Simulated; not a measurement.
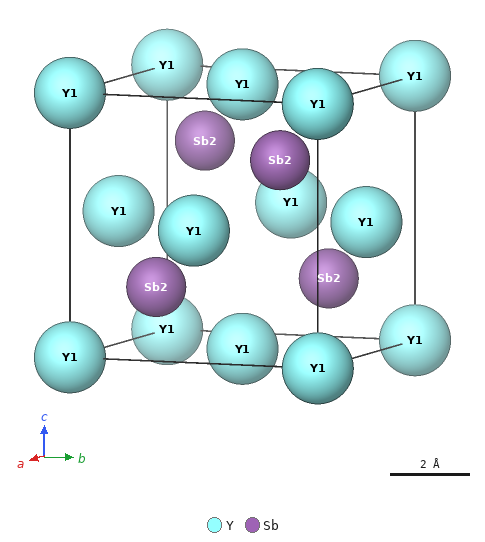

Figure 1. The structure (spheres-only view of the cell 4 times as large as that of the calculation, set on its symmetry axes, seen slightly off an axis; atoms are numbered from 1 in the order of the input). An atom can appear more than once, as a periodic image.

**Single-point calculation of YSb**

- system: YSb (F-43m, 2 atoms in the cell)
- method: DFT PBEsol, scalar-relativistic, plane waves, PAW, no spin polarisation

The structure was built on a prototype by a generator; it need not be a known phase. It belongs to a series of runs on one base structure; here: volume 39.292 Å³/atom. Figures and captions count atoms from 1; the log counts them from 0 in places.

**The program's output**
```
Engine: dft, x86_64-unknown-linux-gnu
Pseudopotentials: kind: paw
Pseudopotential: Y, paw, valence charge 11, recommended cutoff 420 eV (normal), Y.paw
Pseudopotential: Sb, paw, valence charge 15, recommended cutoff 420 eV (normal), Sb.paw
Functional definition: PBEsol
  exchange = pbesol_x
  correlation = pbesol_c
Crystal: 2 atoms, lattice volume = 78.584 Å³
Basis set: ecut = 420 eV, 1471 PW (Γ), exchange–correlation on 72×72×72 points (8 copies of the dense FFT grid, shifted against one another)
Bands: 17, of which v1, the nominal top of the filled ones, is band 13 counted from 1 (12 counted from 0)
Symmetry: 24 space group operations
Space group: F-43m (ITA 216), of the structure as read, at distance tolerance 4.3e-5 Å
k-points: 47 of 1000 (time reversal used)
Non-local potential: Y, projectors of the file, l = 0: 3, l = 1: 2, l = 2: 2, l = 3: 1
Non-local potential: Sb, projectors of the file, l = 0: 2, l = 1: 2, l = 2: 2, l = 3: 2
PAW form: soft (Blöchl's): semilocal exchange-correlation on the pseudo side does not see the compensation charge
PAW frozen core: Y, regenerated for the run's functional, and the local potential with it (the file was generated under x = pbe(κ = 0.804, μ = 0.2195149727645171), c = pbe(β = 0.06672455060314922))
PAW frozen core: Sb, regenerated for the run's functional, and the local potential with it (the file was generated under x = pbe(κ = 0.804, μ = 0.2195149727645171), c = pbe(β = 0.06672455060314922))
PAW one-centre angular grid: Y, 590 points (default); XC on 64 Gauss nodes
PAW one-centre angular grid: Sb, 590 points (default); XC on 64 Gauss nodes
Initial density: superposition of atomic densities (neutral atoms: chi_scale 0, normalization atom), corrected by the library's trained network
Initial wavefunctions: pseudopotential atomic-orbital guess
Functional: x = pbesol(κ = 0.804, μ = 0.12345679012345678), c = pbesol(β = 0.046)
SCF iter   1: F=—  HF=-10204.283404 eV  |F-HF|=—  |Δ(HF+E_count)|=         —  Δρ=3.04e-3  dr2=5.89e-3  ethr=1.77e-3  ⟨swp⟩=6.0  Hψ=4162  notcnv=0
preconditioner: auto → none  [insulator: Δε(μ)=1.323 eV  Ē_g=5.673 eV  σ=0.050 eV  W_gap=1.00  n_scr=14 (ndim 8)  ℏωp=11.8 eV  f_vac=0.041  D(μ)=0.00/eV (n_scr^D=0)  ε∞_Penn≈5.4]
SCF iter   2: F=—  HF=-10204.282796 eV  |F-HF|=—  |Δ(HF+E_count)|=   6.08e-4  Δρ=1.36e-3  dr2=7.74e-4  ethr=2.26e-5  ⟨swp⟩=2.6  Hψ=1696  notcnv=0
SCF iter   3: F=—  HF=-10204.283083 eV  |F-HF|=—  |Δ(HF+E_count)|=   2.87e-4  Δρ=3.95e-4  dr2=1.52e-4  ethr=2.98e-6  ⟨swp⟩=3.0  Hψ=1405  notcnv=0
SCF iter   4: F=—  HF=-10204.283067 eV  |F-HF|=—  |Δ(HF+E_count)|=   1.57e-5  Δρ=1.42e-4  dr2=1.45e-5  ethr=5.83e-7  ⟨swp⟩=3.0  Hψ=1365  notcnv=0
SCF iter   5: F=—  HF=-10204.283071 eV  |F-HF|=—  |Δ(HF+E_count)|=   3.75e-6  Δρ=2.28e-5  dr2=3.62e-7  ethr=5.56e-8  ⟨swp⟩=2.0  Hψ=973  notcnv=0
SCF iter   6: F=-10204.283071 eV  HF=-10204.283071 eV  |F-HF|=3.33e-9  |Δ(HF+E_count)|=   1.63e-7  Δρ=3.38e-6  dr2=5.58e-9  ethr=3.85e-10  ⟨swp⟩=6.6  Hψ=3546  notcnv=0
SCF 1 converged in 6 iterations: F = -10204.283071 eV  dr2 = 5.58e-9
  greatest PAW one-centre occupation: 0.996 electrons in one spin orbital (limit 2), on the Sb atom at site 1 (counted from 0), in its partial waves of l = 2
SCF converged after 6 iterations
Free energy (F): -10204.283071 eV
Harris-Foulkes:  -10204.283071 eV  (|F-HF|=3.33e-9)
Internal energy: -10204.283071 eV  (E = F + TS)
E sigma→0 (E₀):  -10204.283071 eV
Fermi energy:    6.282636 eV
--- Per-component energies (eV) ---
  E_band       = -357.761881
  E_kinetic    = 513.584075
  E_local      = -2740.870324  (includes V_loc(G=0)·N_el)
  E_nonlocal   = 416.818628
  E_hartree    = 1149.687674
  E_xc         = -309.214509
  E_vxc        = -294.860486  (∫ρ·V_xc dr)
  E_paw        = -7274.733519  (= ΣΔE_a)
  E_vpaw       = -551.806730  (= ΣTr[D̂ρ^β])
  E_aug_tail   = 0.000001  (compensation charges beyond the density's cutoff)
  E_ewald      = -1960.035726
  E_core_change = 0.480630  (= ΣΔE_core)
  E_smearing   = -0.000000  (= −TS)
  E_closure    = -0.000000  (closes the sum)
  Σ components = -10204.283071   (vs F -10204.283071, Δ=0.00e0)
--- Forces (eV/Å), atoms counted from 1 ---
  atom   1  Y      0.00000000    -0.00000000    -0.00000000
  atom   2  Sb    -0.00000000     0.00000000     0.00000000
  max |Σ_I F_I| component: 2.39e-16 eV/Å
--- Stress (GPa, compression-positive) ---
        1.116205       0.000000      -0.000000
        0.000000       1.116205       0.000000
       -0.000000       0.000000       1.116205
  P = ⅓ Tr σ = 1.1162 GPa (11.162 kbar)
--- Band table (eV; the first three rows and the last of 47) ---
  k-point 0: bands = ["-36.4927", "-21.0931", "-21.0931", "-21.0931", "-21.0611", "-21.0611", "-16.4866", "-16.4866", "-16.4866", "-2.4920", "5.0120", "5.0120", "5.0120", "8.4092", "8.4092", "8.4948", "12.0091"]
  k-point 1: bands = ["-36.4926", "-21.0928", "-21.0928", "-21.0919", "-21.0611", "-21.0611", "-16.4924", "-16.4876", "-16.4876", "-2.4380", "4.8235", "5.0419", "5.0419", "8.3602", "8.3602", "8.8276", "11.5558"]
  k-point 2: bands = ["-36.4923", "-21.0920", "-21.0920", "-21.0888", "-21.0612", "-21.0612", "-16.5074", "-16.4901", "-16.4901", "-2.2926", "4.4400", "5.1154", "5.1154", "8.2907", "8.2907", "9.5242", "10.6082"]
  k-point 46: bands = ["-36.4912", "-21.0877", "-21.0870", "-21.0791", "-21.0619", "-21.0607", "-16.5424", "-16.5139", "-16.5098", "-1.6697", "4.1336", "4.7092", "5.5310", "7.0504", "8.3577", "8.8822", "9.4372"]
```

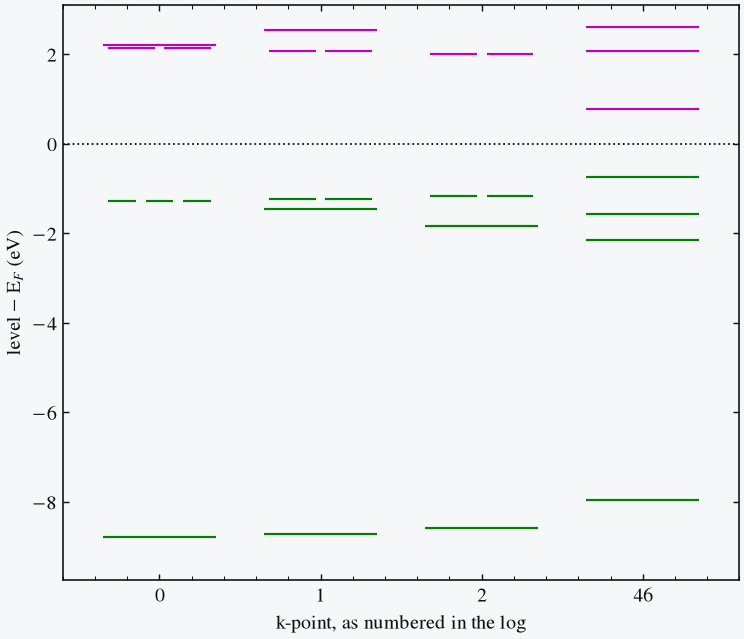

Figure 2. Kohn–Sham levels near the Fermi level (dotted) at the few k-points that the log prints; levels within 0.02 eV of each other stand side by side. Among these points the highest filled and lowest empty levels are 1.52 eV apart; the gap on the full mesh, 1.33 eV, has an edge at a point that isn't printed.

The run was set up as follows.

**The input**
```yaml
crystal:
  lattice:
    - [0.0, 3.3996523571, 3.3996523571]
    - [3.3996523571, 0.0, 3.3996523571]
    - [3.3996523571, 3.3996523571, 0.0]
  atoms:
    - { symbol: "Y", position: [0.0, 0.0, 0.0] }
    - { symbol: Sb, position: [0.25, 0.25, 0.25] }
basis:
  ecutwfc: 420
  ecutrho_ratio: 4
kpoints:
  mp_grid: { grid: [10, 10, 10] }
hamiltonian:
  xc: pbesol
scf:
  occupations: { method: gaussian, width: 0.05 }
output:
  forces: true
  stress: true
  eigenvalues: true
```

Launched with:
```bash
dft run input.yaml --threads 4 --pin off --max-ram 8192MiB --backend cpu --events-out ev --progress --plain --runs-dir out
```

**Results in brief**

| quantity | value |
| --- | --- |
| outcome | converged |
| space group (tolerance 0.01 Å) | F-43m (216) |
| electrons treated | 26 |
| free energy | −10204.2831 eV |
| Fermi energy | 6.283 eV |
| gap on the k-point mesh | 1.33 eV |
| pressure | 1.12 GPa |
| largest force (length of the vector) | under 0.001 eV/Å |
| hardware | 4 threads of AMD EPYC (Zen 5), 32 GiB of memory available, shared host |
| wall time | 0.58 s (CPU time 1.9 s) |
| peak memory | 0.5 GiB |
